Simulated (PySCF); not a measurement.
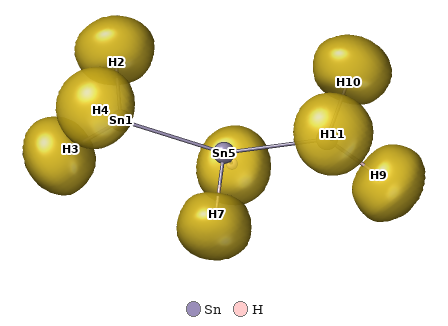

Figure 1: H8Sn3 (charge −1, doublet). Isosurface of the ELF at 0.9 (yellow), seen at a tilt. Core shells and regions of very low density are left out.

Geometry: BP86-D3(BJ)/ma-def2-SVP; core potentials replace the inner electrons of Sn.

Theory: DFT single point, gas phase, functional PBE0 in PySCF 2.14.0, density-fitted response routines.

The calculation's input:

```
{"job": {"kind": "sp", "xc": "PBE0", "basis": "ma-def2-SVP", "d3": "d3bj", "grid": 2}, "charge": -1, "multiplicity": 2}
Sn    -2.052317     0.243503    -2.063416
H     -1.361657    -0.533969    -3.493064
H     -3.787140    -0.113867    -2.285266
H     -1.995667     1.940126    -2.556651
Sn    -0.317568    -0.235768     0.341069
H     -0.676000    -1.956845     0.619270
H     -1.373344     0.439496     1.604599
Sn     2.325597    -0.039973     1.753185
H      2.782698    -0.622485     3.378825
H      3.613459    -0.750524     0.770933
H      2.868668     1.641586     1.829360
```

Launched as:

```sh
OMP_NUM_THREADS=1 python redox_run.py task.json out
```

Where are the electrons localised?

At this value the surface marks out eight regions around hydrogen nuclei.

Values along some short contacts:
Sn–Sn (3.00 Å): the ELF peaks at about 0.70 between the atoms. Sn–H (1.77 Å): the ELF climbs to about 1 towards the hydrogen.

The PySCF run behind this (11 atoms in its input) took 26 s of wall time on one thread of Intel Xeon Platinum 8259CL, with a peak memory of 0.57 GiB. The host was shared with other jobs, which can slow a run.
